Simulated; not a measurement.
# How bonds meet in amorphous 61TiO₂–39BaO (mol %)

Amorphous 61TiO₂–39BaO (mol %) at 4.34 g/cm³. 94 atoms were melted at 4000 K with the pair potential of Pedone and co-workers (2006) and cooled to 300 K at 50 K/ps. After that the atoms were relaxed with PBE in the fixed cell.

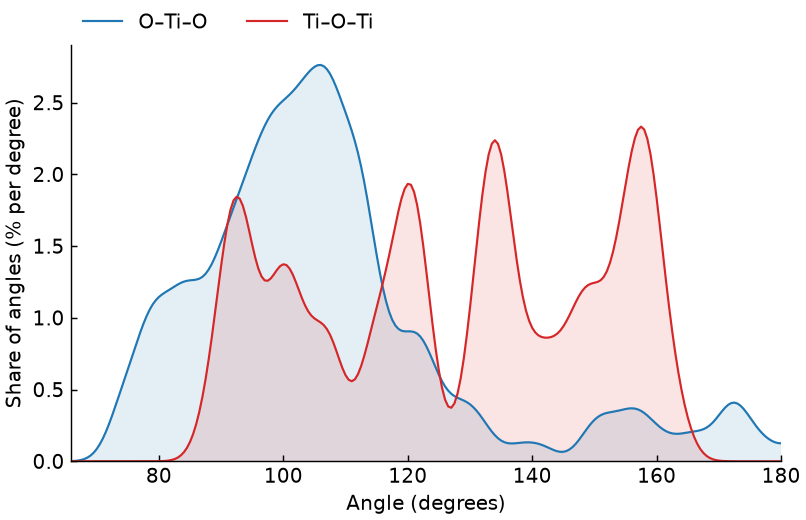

The O–Ti–O angles average 107.3° with a standard deviation of 22.2°; 11 of the 22 Ti atoms have five neighbours, 10 four and 1 six, counted to 2.5 Å. The Ti–O–Ti angles average 127.1° with a standard deviation of 23.1°. The curves are smoothed by 2.5°.

Values given without a source come from calculations.

Run time: 5.3 min on 4 threads of Intel Xeon 6975P-C (Granite Rapids), shared host (relaxation of atoms, PBE, Ba7Ti11O29, 94 atoms, k-mesh 1×1×1, cutoff 420 eV).
